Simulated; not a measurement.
## Electronic structure of H$_{2}$O in real space

```xyz
3

O     0.1230    0.2325   -0.6777
H    -0.6926    0.0757   -1.1606
H     0.7733   -0.3703   -1.0476
```

Geometry: PBE0-D4/def2-TZVP.

These are results of RKS PBE0-D4/def2-TZVPPD, not measurements.

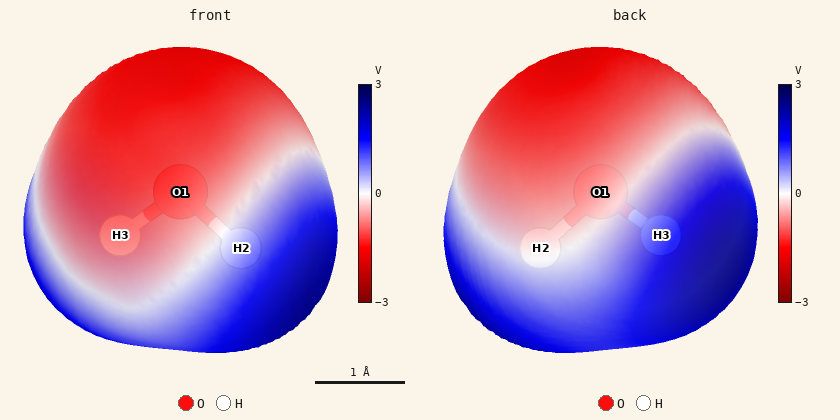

Figure 1. The electrostatic potential painted on the density surface at 0.002 e/bohr³, seen from the front and from behind; the colour scale runs from red (negative) to blue (positive).

Q: Describe the electrostatic potential map.

A: The most negative region (about −1.7 V) lies over O1, the most positive (about +2.4 V) over H2 and H3. O1 is a likely acceptor of a hydrogen bond.

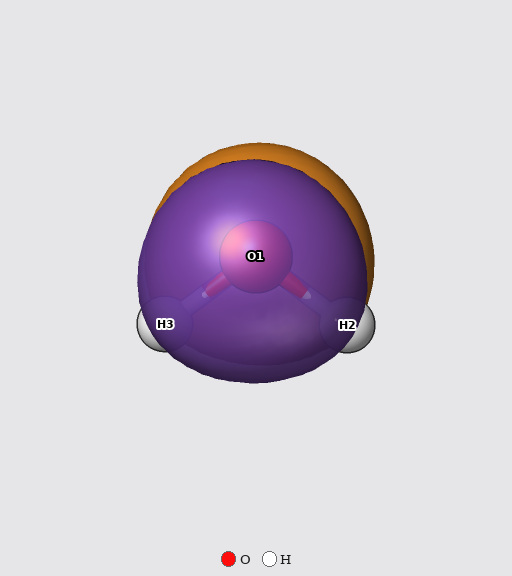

Figure 2. The HOMO at ±0.15 Å⁻³ᐟ² (orange and purple are the two phases), seen across its widest extent.

Q: Where does this orbital lie, and at what energy?

A: Its weight (Hirshfeld) is mainly on O1 (about 85 %), H2 (about 5 %) and H3 (about 5 %); it changes sign across the molecular plane (π type). Its energy is −9.07 eV.

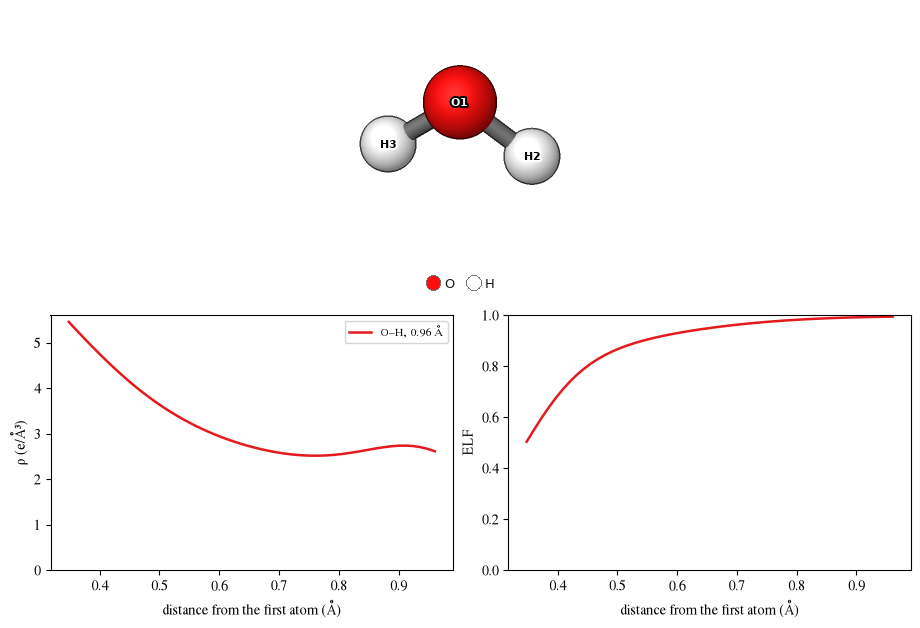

Figure 3. Total electron density and ELF along straight lines between neighbouring atoms. The curves leave out the atomic cores. The structure is drawn too.

Q: What can be read from the curves?

A: O–H (0.96 Å): ρ at the midpoint is about 3.8 e/Å³; the ELF climbs to about 1 towards the hydrogen, as it does in any bond to H (an ordinary covalent bond to hydrogen).

Cost: the PBE0-D4/def2-TZVPPD run behind this (3 atoms in its input) took 0.25 s of wall time on 2 threads of Intel Xeon Platinum 8375C. Command: `dft run in.yaml --threads 2 --pin off --events-out ev --progress --plain --max-ram 5222MiB`. The host was shared with other jobs. The program was a development build.
